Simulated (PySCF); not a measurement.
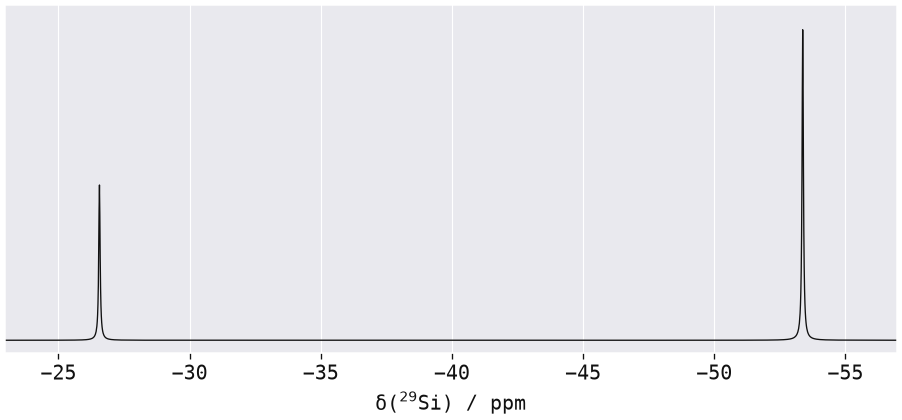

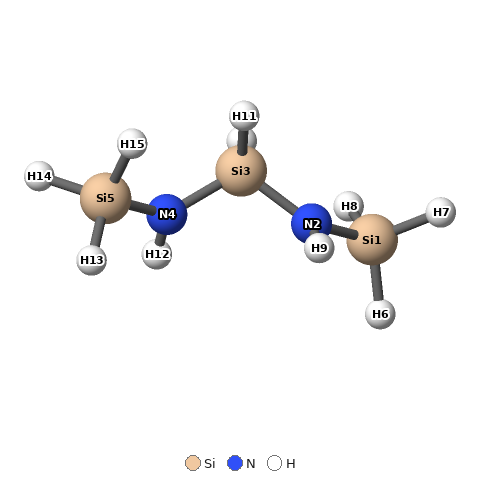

Spectrum and numbered structure of Si₃N₂H₁₀, SMILES [SiH3]N[SiH2]N[SiH3]. GIAO shifts, PBE0/pcSseg-1 (IEF-PCM dichloromethane) with PySCF, at a PBE0-D3(BJ)/def2-SVP geometry (no frequency check), against TMS for ²⁹Si computed at the same level. fully decoupled, line heights follow the number of nuclei, widths are arbitrary (no quadrupolar broadening); values of one conformer, averaged over methyl-type rotors and exact or near symmetry; other conformers aren't averaged in.

> Assign the ²⁹Si signals to the numbered atoms.

| δ (ppm) | nuclei | atoms |
| --- | --- | --- |
| −26.6 | 1 | Si3 |
| −53.4 | 2 | Si1, Si5 |

Time and hardware: the PBE0/pcSseg-1 NMR shielding run behind this (15 atoms in its input) took 26 s on one thread of Arm Neoverse N1, with a peak memory of 0.94 GiB. The host was shared, so the time is rough.
